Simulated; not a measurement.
# Vibrational modes of PtSe₂

A single layer of PtSe₂ with a hexagonal cell, 2.9 Å from its lowest to its highest nuclei; a = 3.640 Å in the plane. The arrows show how the atoms move in three of the vibrations at the zone centre; half a period later all arrows turn round. Modes computed with PBE by linear response (a plane-wave cutoff of 420 eV and 18 × 18 × 1 k-points).

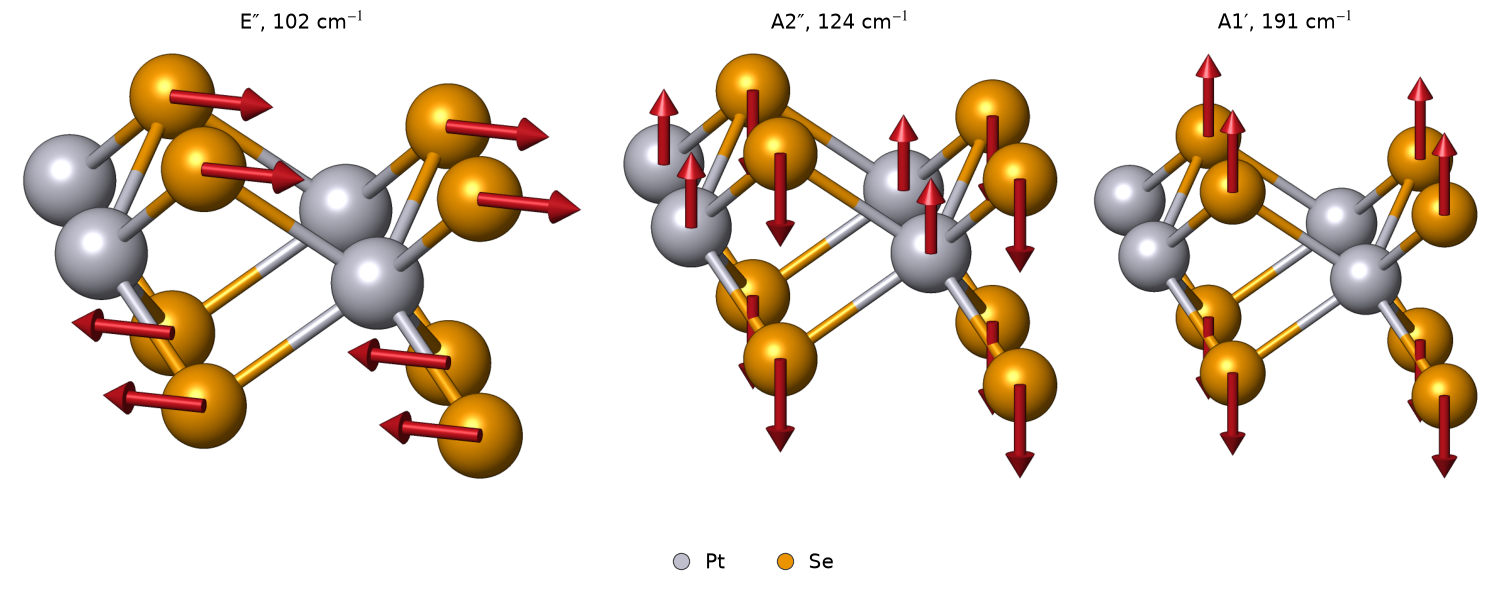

- The E″ mode at 102 cm⁻¹ is twofold, so the motion can also point elsewhere; in it only Se atoms move.
- The A2″ mode at 124 cm⁻¹: Se has 55 % of the kinetic energy.
- The A1′ mode at 191 cm⁻¹: the Pt atom stays at rest and the Se atoms move.

Away from the zone centre this structure has imaginary frequencies with PBE, so it isn't stable at this level.

The run (DFPT phonons, PBE, PtSe2, 3 atoms, k-mesh 18×18×1, cutoff 420 eV) took 4.5 min on 4 threads of Arm Neoverse V1, shared host.
